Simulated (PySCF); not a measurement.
C₄H₁₃Si₂ (doublet)

The calculation's input:

```
{"job": {"kind": "epr", "basis": "pcH-1"}, "charge": 0, "multiplicity": 2}
C      2.548627     0.325089     0.100602
C      1.672255    -0.820185     0.429438
Si     0.226838    -1.353807    -0.582734
C     -1.319069    -0.244066    -0.299062
C     -1.810805    -0.352608     1.143035
Si    -1.075232     1.574067    -0.800034
H      2.532227     1.070065     0.902265
H      2.249978     0.806494    -0.826806
H      3.590022     0.000658     0.010594
H      1.931002    -1.344603     1.338620
H     -0.129669    -2.730324    -0.208953
H      0.540674    -1.290783    -2.018313
H     -2.101201    -0.653618    -0.948161
H     -2.004661    -1.390071     1.413929
H     -1.066051     0.039954     1.832985
H     -2.732783     0.210179     1.288928
H     -0.571465     1.654016    -2.173149
H     -0.131171     2.227783     0.110535
H     -2.359320     2.281013    -0.721180
```

Command:

```sh
OMP_NUM_THREADS=1 python probes_run.py task.json out
```

Geometry: GFN2-xTB.

Level of theory: UKS B3LYP, pcH-1 on C H Si, non-relativistic, mean-field spin-orbit, GIAO in PySCF.

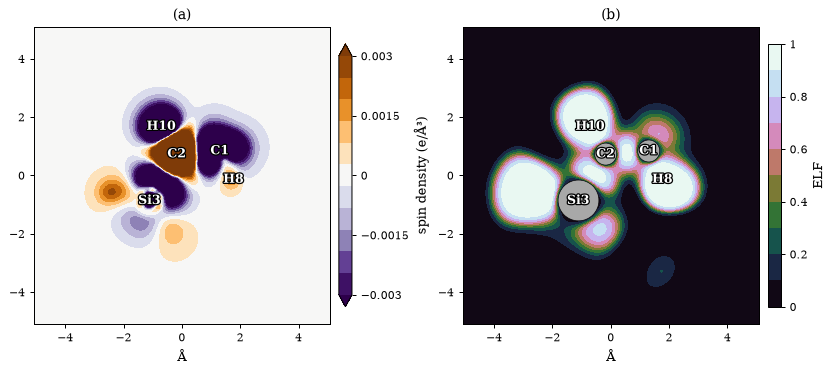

Figure 1. (a) spin density (α minus β); (b) ELF on the plane of atoms C2, C1 and H8. Grey discs cover the atomic cores in the ELF map.

Question: Interpret the plot.

Answer:
- The section cuts through C, Si and H sites.
- C–C (1.48 Å): the ELF peaks at about 0.95 between the atoms, as expected for a covalent bond.
- C–Si (1.84 Å): the ELF peaks at about 0.95 between the atoms: a covalent bond.
- C–H (1.08 Å): the ELF climbs to about 1 towards the hydrogen, as it does in any bond to H; a covalent bond by its length.
- The unpaired spin (1 electron) lies mostly on C2 (about 0.7) and Si3 (about 0.1), in electrons by Hirshfeld's partition.

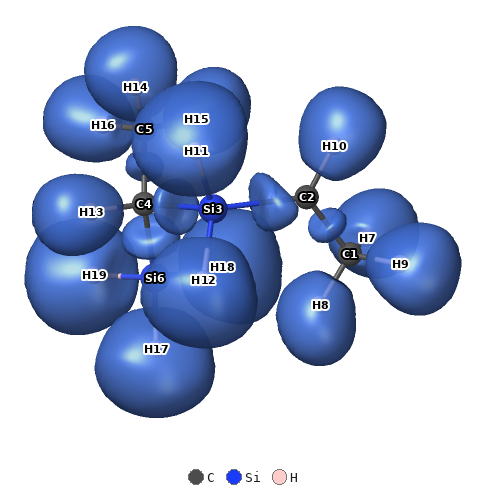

Figure 2. Isosurface of the ELF at 0.85 (blue), seen at an oblique angle. Core shells and regions of very low density are left out.

Question: Identify the bonds, lone pairs and shells in this picture.

Answer: The ELF exceeds this value in two regions between bonded C–C atoms (shared pairs), three regions between bonded C–Si atoms (shared pairs) and 13 regions around hydrogen nuclei.

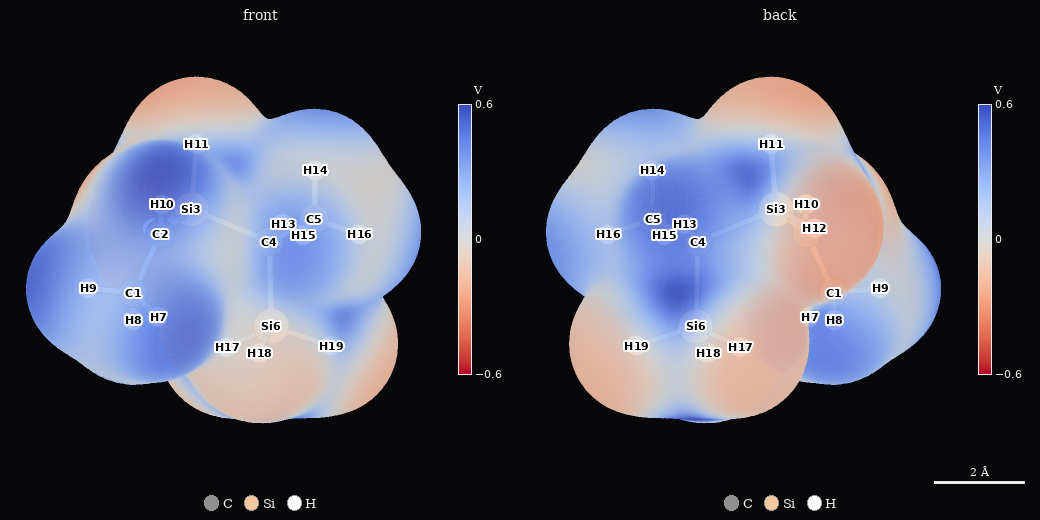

Figure 3. The electrostatic potential painted on the density surface at 0.001 e/bohr³, seen from the front and from behind; red is negative and blue positive.

Question: Which sites attract a positive test charge, and which a negative one?

Answer: A positive charge is drawn to the negative regions and a negative charge to the positive ones. The most negative region (about −0.2 V) lies over H11 and H12, the most positive (about +0.6 V) over Si6 and H10.

Timing: the PySCF run behind this (19 atoms in its input) took 95 s (wall time) on one thread of Arm Neoverse V1, with a peak memory of 0.98 GiB. The host was shared with other jobs.
